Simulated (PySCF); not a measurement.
**C$_{6}$H$_{15}$NSi (SMILES C=C[C@H](C)[SiH2]NCC): density, localisation and related maps**

Input file:

```
{"job": {"kind": "nmr", "xc": "PBE0", "basis": "pcSseg-1"}, "charge": 0, "multiplicity": 1}
C     -2.525227    -1.424960    -1.631943
C     -1.745489    -0.389533    -1.372015
C     -1.787154     0.433203    -0.133471
C     -1.561860     1.908470    -0.450738
Si    -0.501175    -0.229283     1.120622
N      1.006647    -0.268853     0.309480
C      2.245688    -0.650811     0.945313
C      3.433393     0.053366     0.299169
H     -3.290639    -1.742144    -0.942499
H     -2.435436    -1.997398    -2.540113
H     -0.990369    -0.094910    -2.091687
H     -2.769373     0.319696     0.332028
H     -1.631284     2.508901     0.453138
H     -0.576957     2.061554    -0.886552
H     -2.309141     2.267849    -1.158296
H     -0.347942     0.699369     2.245995
H     -0.984452    -1.525421     1.629138
H      1.020796    -0.473520    -0.678973
H      2.172222    -0.372502     1.997785
H      2.396906    -1.738919     0.900130
H      4.354183    -0.210107     0.812988
H      3.298408     1.130631     0.348144
H      3.523504    -0.237694    -0.745538
```

Command:

```sh
OMP_NUM_THREADS=1 python probes_run.py task.json out
```

Geometry: GFN2-xTB.

Level of theory: PySCF, PBE0/pcSseg-1, SCF density, gas phase, non-relativistic.

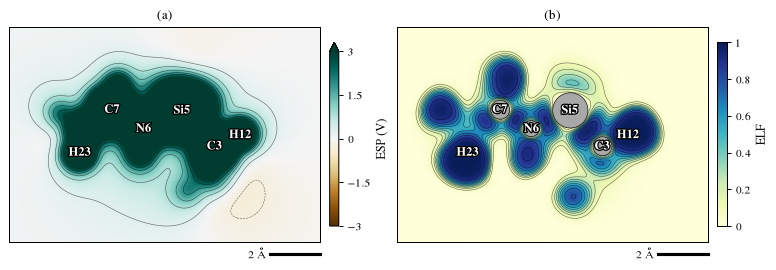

Figure 1. (a) molecular electrostatic potential; (b) ELF on the plane of atoms Si5, N6 and C7. Grey discs cover the atomic cores in the ELF map.

Question: What does the map show?

Answer:
- Atoms in the plane: C, Si, N and H.
- C–N (1.44 Å): the ELF peaks at about 0.95 between the atoms, as expected for localised, covalent bonding.
- Si–N (1.71 Å): the ELF peaks at about 0.90 between the atoms; a polar covalent bond.
- C–Si (1.91 Å): the ELF peaks at about 0.95 between the atoms; a covalent bond.
- C–H (1.09 Å): the ELF climbs to about 1 towards the hydrogen, as it does in any bond to H: an ordinary covalent bond to hydrogen.
- In this plane, outside the dense part of the molecule, the potential is most negative (−0.3 V) near H15, which lies off the plane.

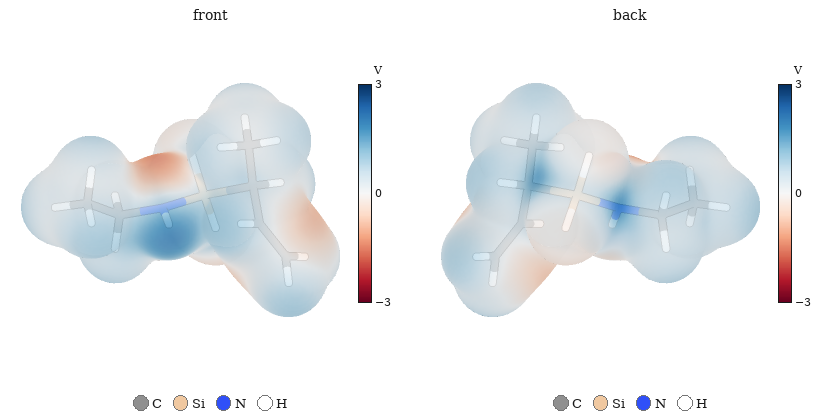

Figure 2. The molecular electrostatic potential painted on the density surface at 0.004 e/bohr³, seen from the front and from behind; the colour scale runs from red (negative) to blue (positive).

Question: Describe the electrostatic potential map.

Answer: The most negative region (about −1.3 V) lies over N6, the most positive (about +1.9 V) over H18. N6 is a likely acceptor of a hydrogen bond.

Question: What dipole moment does the calculation give?

Answer: Its dipole moment is 0.85 D.

The PBE0/pcSseg-1 NMR shielding run behind this (23 atoms in its input) took 96 s on one thread of Arm Neoverse N1, with a peak memory of 1 GiB. The host was shared, so the time is rough.
